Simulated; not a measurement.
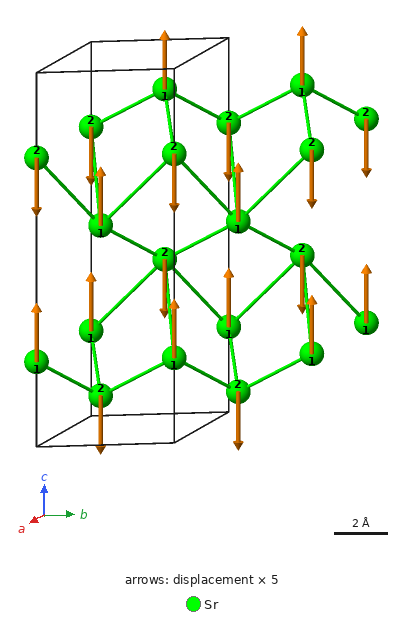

A relaxation of solid Sr (built on the grey arsenic (A7)_166 type) (coarse preliminary run). The starting structure is drawn; orange arrows show the displacements (the part carried along by the change of the cell is left out), 5 times their true length.

Style: ball-and-stick. Shown: the conventional cell (3 times the calculation's cell), repeated 1 × 2 × 1 with one cell outlined, slightly off an axis. Lengths and directions refer to the drawn axes.

Case: grey arsenic (A7) type (R-3m, No. 166).

The calculation used DFT r2SCAN, scalar-relativistic, plane waves, PAW. (plane-wave cutoff 500 eV; k-point mesh 6 × 6 × 6; occupations gaussian; smearing width 0.1 eV; no spin polarisation; cell and atoms relaxed; force threshold 0.04 eV/Å; at most 70 steps)

### What did the optimiser do to the structure, and how much energy did it gain?

Over 11 accepted moves (12 points after the start) the energy falls by 569 meV per atom. The largest force component goes from 1.3 to 0.00055 eV/Å. Pressure: −0.17 GPa at the start and 0.08 GPa at the end. The SCF was repeated once at an unchanged geometry on a basis and grid sized afresh for the cell, which shifted the energy by 2.6 meV per atom at most. The largest moves relative to the cell, 0.47 Å, are those of Sr1 and Sr2. Sr2 goes along −c. The drawn cell changes as follows: a = b 5.298 → 4.331 Å (−18.3 %), c 14.738 → 20.757 Å (+40.8 %); the volume changes by −5.9 %. Some distances before and after: Sr1–Sr1 5.298 → 4.331 Å, Sr1–Sr2 3.546 → 4.269 Å, Sr1–Sr2 (another image) 4.368 → 4.268 Å. Among the angles between lasting bonds that change: Sr2–Sr1–Sr2 96.7° → 61.0°, Sr2–Sr1–Sr2 93.4° → 119.0°, Sr2–Sr1–Sr2 164.8° → 180.0°. The space group stays R-3m (No. 166). The run took about 50 core-seconds on a shared host.
